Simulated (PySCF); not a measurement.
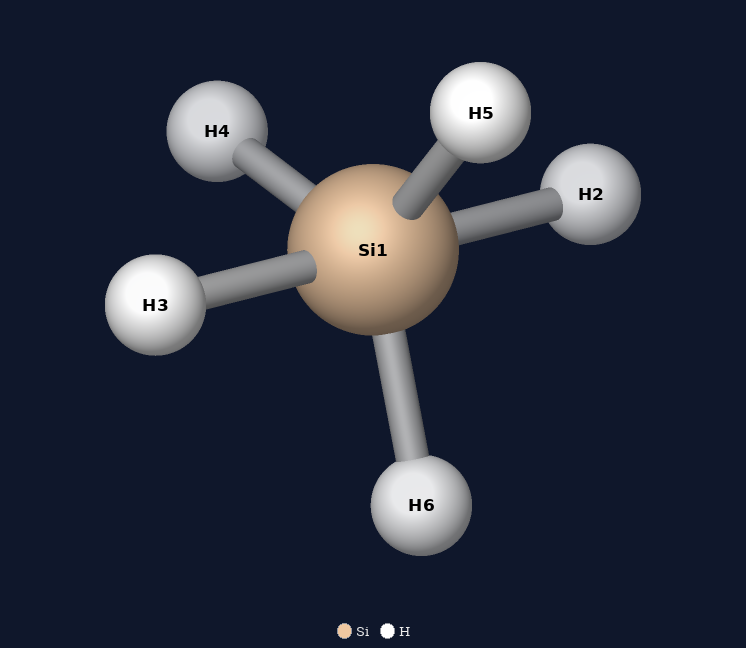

State: charge −1, singlet. The computed structure is the end point of a PBE0-D3(BJ)/def2-SVP optimisation. No frequency run is at hand to confirm it as a minimum. Method: B3LYP/pcJ-1 indirect spin-spin coupling, non-relativistic, gas phase (PySCF 2.14.0). Isotopes: 1H, 29Si.

Give the spin–spin coupling constants of these pairs, with the number of bonds between them: Si1/H3, Si1/H5, H2/H6, H3/H6, H4/H5, H4/H6.

```csv
pair,bonds apart,J (Hz)
"Si1, H3",1,−109.3
"Si1, H5",1,−195.7
"H2, H6",2,31.6
"H3, H6",2,31.3
"H4, H5",2,−8.7
"H4, H6",2,−8.8
```

The B3LYP/pcJ-1 indirect spin-spin coupling run behind this (6 atoms in its input) took 2.3 s on one thread (processor not recorded).
